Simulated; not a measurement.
# Run report: CHO₄S, geometry relaxation (part 1 of 2)

- system: CHO₄S, multiplicity 2, SMILES O=S=O.O=[C]O
- method: UKS PBE-D4/def2-SVP

The geometry comes from this level: GFN2-xTB. Figures and captions count atoms from 1; the log counts them from 0 in places.

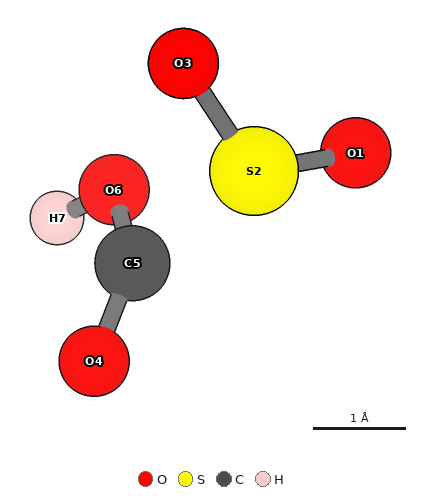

Fig. 1: The structure as given in the input (ball-and-stick view, seen at a tilt; atoms are numbered from 1 in the order of the input).

### Input
```yaml
crystal:
  periodic: [false, false, false]
  atoms:
    - { symbol: O, position_ang: [0.11123, -0.58708, -1.67669] }
    - { symbol: S, position_ang: [-0.73186, -0.13467, -0.58782] }
    - { symbol: O, position_ang: [-1.31464, -1.16287, 0.25177] }
    - { symbol: O, position_ang: [0.60451, 1.81027, 1.04013] }
    - { symbol: C, position_ang: [0.64802, 0.68185, 0.68994] }
    - { symbol: O, position_ang: [1.44183, -0.29599, 0.94676] }
    - { symbol: H, position_ang: [2.18026, -0.09988, 1.55823] }
magnetization:
  spin_polarized: true
  initial_magnetization: 1
basis:
  gaussian: { orbitals: def2-SVP }
hamiltonian:
  xc: pbe
  dispersion: d4
relax:
  f_tol: 0.03
  max_steps: 200
```

Command:
```bash
dft run input.yaml --threads 4 --pin off --max-ram 10240MiB --backend cpu --events-out ev --progress --plain --runs-dir out
```

### Log
```
The last accepted step is kept in [file] (removed where the run ends without a failure and the disk answers)
Engine: dft, x86_64-unknown-linux-gnu
Functional definition: PBE
  parameter kappa = 0.804
  parameter beta = 0.06672455060314922
  exchange = pbe_x(kappa = kappa, mu = beta*pi^2/3)
  correlation = pbe_c(beta = beta)
993 factors; their error is unknown
mean field evaluation 1: about -20034.9728 eV, gradient 6.5e1 eV
mean field evaluation 2: about -19947.7342 eV, gradient 1.6e2 eV
mean field evaluation 4: about -20048.1260 eV, gradient 1.8e1 eV
mean field evaluation 8: about -20049.6815 eV, gradient 9.5e-1 eV
mean field evaluation 16: about -20049.6408 eV, gradient 9.0e-4 eV
mean field -20049.64080382 eV, -736.8107094058 hartree, gradient 2.1e-5 eV, S^2 0.752681; 0 other end points of the search recorded, 0 dependent functions left out
the calculation of the forces begins
reference -20049.64082361 eV, -736.8107101330 hartree; 28, 27 occupied and 65, 66 virtual orbitals, 993 factors
relax step   1: F+E_penalty+E_count = -20049.80913729 eV  Δ(F+E_penalty+E_count) = +0.000e0 eV  max|allowed force component| = 2.553e0 eV/Å  Δτ_max = 0.0000 Å  (34 SCF iters, accepted)
these checks for a lower state are left out or cut short: starts, cluster_reference, orbital_swaps, neighbouring_geometries, increment
993 factors; their error is unknown
mean field -20049.81952735 eV, -736.8172773743 hartree, gradient 2.7e-5 eV, S^2 0.752639; 0 other end points of the search recorded, 0 dependent functions left out
[... from here on the field's lines of each further geometry are left out, up to the last ...]
relax step   2: F+E_penalty+E_count = -20049.98538720 eV  Δ(F+E_penalty+E_count) = -1.762e-1 eV  max|allowed force component| = 1.198e0 eV/Å  Δτ_max = 0.0681 Å  (36 SCF iters, accepted)
relax step   3: F+E_penalty+E_count = -20050.05704145 eV  Δ(F+E_penalty+E_count) = -7.165e-2 eV  max|allowed force component| = 2.466e-1 eV/Å  Δτ_max = 0.0626 Å  (37 SCF iters, accepted)
relax step   4: F+E_penalty+E_count = -20050.06998744 eV  Δ(F+E_penalty+E_count) = -1.295e-2 eV  max|allowed force component| = 3.483e-1 eV/Å  Δτ_max = 0.0362 Å  (35 SCF iters, accepted)
relax step   5: F+E_penalty+E_count = -20050.07656157 eV  Δ(F+E_penalty+E_count) = -6.574e-3 eV  max|allowed force component| = 2.315e-1 eV/Å  Δτ_max = 0.0255 Å  (37 SCF iters, accepted)
relax step   6: F+E_penalty+E_count = -20050.08193190 eV  Δ(F+E_penalty+E_count) = -5.370e-3 eV  max|allowed force component| = 7.904e-2 eV/Å  Δτ_max = 0.1559 Å  (41 SCF iters, accepted)
relax step   7: F+E_penalty+E_count = -20050.08482119 eV  Δ(F+E_penalty+E_count) = -2.889e-3 eV  max|allowed force component| = 5.002e-2 eV/Å  Δτ_max = 0.0350 Å  (35 SCF iters, accepted)
relax step   8: F+E_penalty+E_count = -20050.09928553 eV  Δ(F+E_penalty+E_count) = -1.446e-2 eV  max|allowed force component| = 2.042e-1 eV/Å  Δτ_max = 0.1999 Å  (40 SCF iters, accepted)
relax step   9: F+E_penalty+E_count = -20050.09887526 eV  Δ(F+E_penalty+E_count) = +4.103e-4 eV  max|allowed force component| = 8.363e-1 eV/Å  Δτ_max = 0.0914 Å  (37 SCF iters, rejected (line search))
relax step  10: F+E_penalty+E_count = -20050.10440191 eV  Δ(F+E_penalty+E_count) = -5.116e-3 eV  max|allowed force component| = 1.222e-1 eV/Å  Δτ_max = 0.0457 Å  (35 SCF iters, accepted)
relax step  11: F+E_penalty+E_count = -20050.11398402 eV  Δ(F+E_penalty+E_count) = -9.582e-3 eV  max|allowed force component| = 3.275e-1 eV/Å  Δτ_max = 0.0996 Å  (40 SCF iters, accepted)
relax step  12: F+E_penalty+E_count = -20050.11633241 eV  Δ(F+E_penalty+E_count) = -2.348e-3 eV  max|allowed force component| = 8.281e-1 eV/Å  Δτ_max = 0.1447 Å  (41 SCF iters, accepted)
relax step  13: F+E_penalty+E_count = -20050.13561037 eV  Δ(F+E_penalty+E_count) = -1.928e-2 eV  max|allowed force component| = 5.608e-1 eV/Å  Δτ_max = 0.1995 Å  (41 SCF iters, accepted)
relax step  14: F+E_penalty+E_count = -20050.12479244 eV  Δ(F+E_penalty+E_count) = +1.082e-2 eV  max|allowed force component| = 4.234e-1 eV/Å  Δτ_max = 0.1570 Å  (40 SCF iters, rejected (line search))
relax step  15: F+E_penalty+E_count = -20050.16096484 eV  Δ(F+E_penalty+E_count) = -2.535e-2 eV  max|allowed force component| = 2.578e-1 eV/Å  Δτ_max = 0.0750 Å  (37 SCF iters, accepted)
relax step  16: F+E_penalty+E_count = -20050.17370282 eV  Δ(F+E_penalty+E_count) = -1.274e-2 eV  max|allowed force component| = 1.542e-1 eV/Å  Δτ_max = 0.0991 Å  (37 SCF iters, accepted)
relax step  17: F+E_penalty+E_count = -20050.17510142 eV  Δ(F+E_penalty+E_count) = -1.399e-3 eV  max|allowed force component| = 5.660e-1 eV/Å  Δτ_max = 0.1478 Å  (40 SCF iters, accepted)
relax step  18: F+E_penalty+E_count = -20050.18580202 eV  Δ(F+E_penalty+E_count) = -1.070e-2 eV  max|allowed force component| = 2.119e-1 eV/Å  Δτ_max = 0.0798 Å  (37 SCF iters, accepted)
relax step  19: F+E_penalty+E_count = -20050.17465240 eV  Δ(F+E_penalty+E_count) = +1.115e-2 eV  max|allowed force component| = 4.653e-1 eV/Å  Δτ_max = 0.0408 Å  (37 SCF iters, rejected (line search))
relax step  20: F+E_penalty+E_count = -20050.18819660 eV  Δ(F+E_penalty+E_count) = -2.395e-3 eV  max|allowed force component| = 5.841e-2 eV/Å  Δτ_max = 0.0165 Å  (35 SCF iters, accepted)
the calculation of the forces begins
reference -20050.02238041 eV, -736.8247320867 hartree; 28, 27 occupied and 65, 66 virtual orbitals, 993 factors
relax step  21: F+E_penalty+E_count = -20050.18845218 eV  Δ(F+E_penalty+E_count) = -2.556e-4 eV  max|allowed force component| = 8.503e-3 eV/Å  Δτ_max = 0.0061 Å  (35 SCF iters, accepted)
```

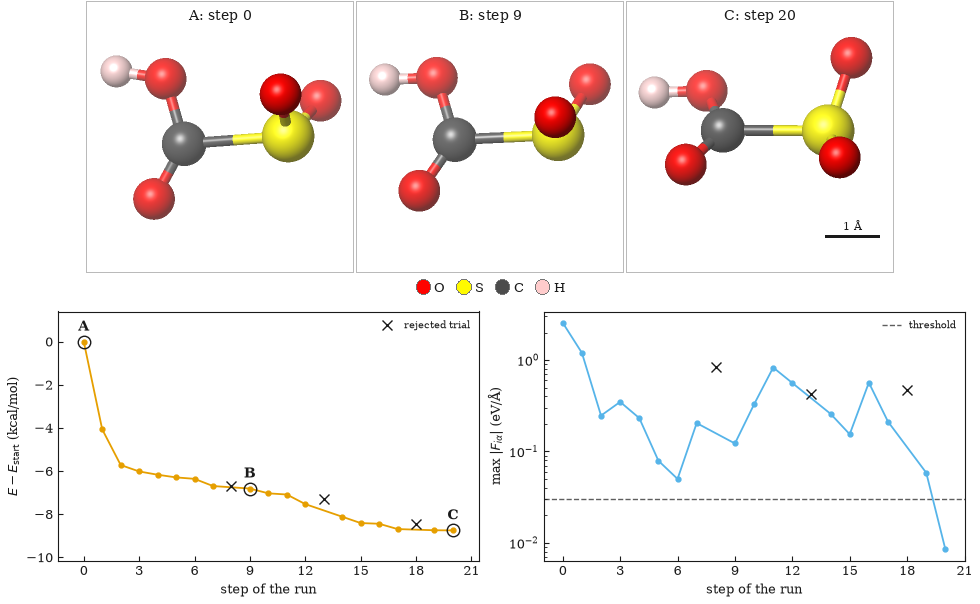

Fig. 2: Frames of the relaxation (ball-and-stick view, seen at a tilt) above the curves, on which the letters mark them (the first geometry is step 0 here and step 1 in the log).

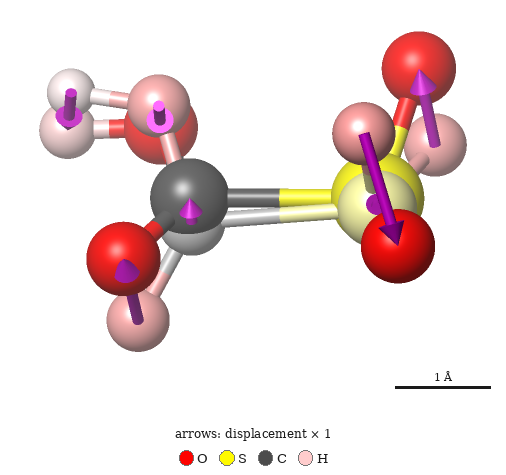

Fig. 3: Start (faint) and end (solid) with the displacements as pink arrows, at true length (ball-and-stick view, seen at a tilt). The two geometries are laid on each other by the best rigid fit. The largest move after the best rigid fit is that of O3, 1.24 Å. By element the largest moves are O 1.24 Å, H 0.65 Å, C 0.30 Å, S 0.29 Å. Distances before and after: S2–C5 2.050 → 1.983 Å, O1–S2 1.450 → 1.501 Å, C5–O6 1.285 → 1.328 Å, O4–C5 1.182 → 1.196 Å. Among the angles that change: C5–O6–H7 116.0° → 107.9°, O1–S2–O3 116.6° → 122.4°, S2–C5–O6 103.7° → 107.7°. After 20 geometry steps the energy has fallen by 8.75 kcal/mol. The largest force component goes from 2.6 to 0.0085 eV/Å. The line search rejected the trial steps at points 8, 13, 18 (counted from 0) and went back. (Atoms are counted from 1 in the order of the input.)

```
993 factors; their error is unknown
mean field -20050.02236107 eV, -736.8247313762 hartree, gradient 2.6e-5 eV, S^2 0.752248; 1 other end points of the search recorded, 0 dependent functions left out
the calculation of the forces begins
reference -20050.02238041 eV, -736.8247320867 hartree; 28, 27 occupied and 65, 66 virtual orbitals, 993 factors
Total energy: -20050.18847152 eV, -736.8308358224 hartree
Atom 0 at     0.164385    -1.383315    -1.264594 Å, force     0.004194     0.003166     0.000281 eV/Å
Atom 1 at    -0.498510    -0.152693    -0.717796 Å, force    -0.003263    -0.008503     0.006128 eV/Å
Atom 2 at    -1.878274    -0.176683    -0.137110 Å, force    -0.000553     0.006780    -0.001739 eV/Å
Atom 3 at     0.165553     0.947397     1.772531 Å, force     0.006602    -0.005481    -0.007770 eV/Å
Atom 4 at     0.631240     0.404307     0.814334 Å, force     0.005296    -0.000858     0.002431 eV/Å
Atom 5 at     1.893067     0.128097     0.506957 Å, force    -0.005744     0.005416     0.000156 eV/Å
Atom 6 at     2.461888     0.444520     1.247998 Å, force    -0.006532    -0.000519     0.000513 eV/Å
Dipole moment:     0.741448     0.356411     0.225023 e Å
```

### Trajectory as extended XYZ (Å, eV, eV/Å), 21 frames, from step=1 to step=21
```
7
Properties=species:S:1:pos:R:3:forces:R:3 step=1 energy=-20049.80914
O     0.1112   -0.5871   -1.6767    1.7036  -0.5205  -2.5531
S    -0.7319   -0.1347   -0.5878   -0.1329   2.1968   0.5413
O    -1.3146   -1.1629    0.2518   -1.6128  -1.8659   1.9246
O     0.6045    1.8103    1.0401    0.1285   1.2770   0.5222
C     0.6480    0.6818    0.6899   -1.0356   0.1985  -0.6934
O     1.4418   -0.2960    0.9468    0.8219  -1.7329   0.0113
H     2.1803   -0.0999    1.5582    0.1272   0.4469   0.2471
7
Properties=species:S:1:pos:R:3:forces:R:3 step=2 energy=-20049.98539
O     0.0824   -0.5973   -1.7332    0.8720  -0.0818  -1.1981
S    -0.7174   -0.1464   -0.5807   -0.0781   0.8982   0.2230
O    -1.3767   -1.1837    0.2330   -0.7786  -0.7390   1.0163
O     0.6187    1.8233    1.0553    0.1123   0.0471   0.1010
C     0.6589    0.6836    0.7005   -0.5538   0.4400  -0.2620
O     1.4714   -0.3012    0.9653    0.4731  -0.8989   0.0411
H     2.2020   -0.0666    1.5821   -0.0468   0.3345   0.0787
7
Properties=species:S:1:pos:R:3:forces:R:3 step=3 energy=-20050.05704
O     0.0758   -0.5858   -1.7743    0.1110   0.1908  -0.0112
S    -0.7166   -0.1452   -0.5797    0.0279  -0.2466  -0.0277
O    -1.4295   -1.1823    0.2376   -0.0177   0.1548   0.1605
O     0.6210    1.7975    1.0525    0.0728   0.0317   0.0710
C     0.6649    0.6579    0.6988   -0.1198  -0.1035  -0.1293
O     1.5084   -0.3206    0.9826    0.1577  -0.1345   0.0693
H     2.2153   -0.0099    1.6048   -0.2319   0.1073  -0.1326
7
Properties=species:S:1:pos:R:3:forces:R:3 step=4 energy=-20050.06999
O     0.1072   -0.5751   -1.7606   -0.0951   0.1633   0.1108
S    -0.7211   -0.1393   -0.5822    0.1925  -0.3483   0.0415
O    -1.4117   -1.1724    0.2676    0.0294   0.2193  -0.0516
O     0.6234    1.7873    1.0553    0.0695  -0.1021   0.0159
C     0.6550    0.6497    0.6871   -0.1398   0.0142  -0.0877
O     1.4967   -0.3357    0.9659    0.0690   0.0259   0.0527
H     2.1899   -0.0030    1.5893   -0.1256   0.0276  -0.0816
```

The run behind this (7 atoms in its input) took 31 s of wall time on 4 threads of Intel Xeon Platinum 8259CL (Skylake/Cascade Lake), with a peak memory of 0.18 GiB. The host was shared, and the program was a development build.
